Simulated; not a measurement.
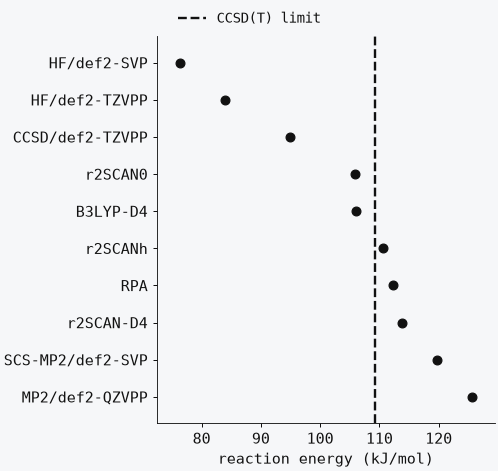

Electronic reaction energy of CH₃Cl₃Ge ([CH3][Ge]([Cl])([Cl])[Cl]) + TiBrCl₃ ([Cl][Ti]([Cl])([Cl])[Br]) → GeBrCl₃ ([Cl][Ge]([Cl])([Cl])[Br]) + CH₃Cl₃Ti ([CH3][Ti]([Cl])([Cl])[Cl]) (SMILES in brackets) at several levels (functionals in def2-TZVPP unless a basis is named), isolated molecules at PBE0-D4 triple-zeta geometries, minima by their frequencies, no zero-point or thermal terms. The line is frozen-core CCSD(T) at the basis limit (MP2 extrapolated from triple and quadruple zeta, plus CCSD(T) less MP2 in a smaller set). RPA holds a correlation term that converges slowly with the basis, so part of the distance to the limit is basis error. No dispersion term is added to r2SCAN0 and r2SCANh. The distance of HF/def2-SVP, CCSD/def2-TZVPP, SCS-MP2/def2-SVP and MP2/def2-QZVPP to the limit includes basis error.

Question: What range do the values span, the line included?

Answer: From 76.3 kJ/mol (HF/def2-SVP) to 125.6 kJ/mol (MP2/def2-QZVPP).

Question: Which level comes closest to the line (CCSD(T) limit), and which misses most?

Answer: Closest r2SCANh (110.6 kJ/mol), against 109.3 kJ/mol; farthest HF/def2-SVP (76.3 kJ/mol).

Note: no scalar relativity up to krypton; outer-core shells are correlated without core-valence functions, which makes the correlated values less sure.
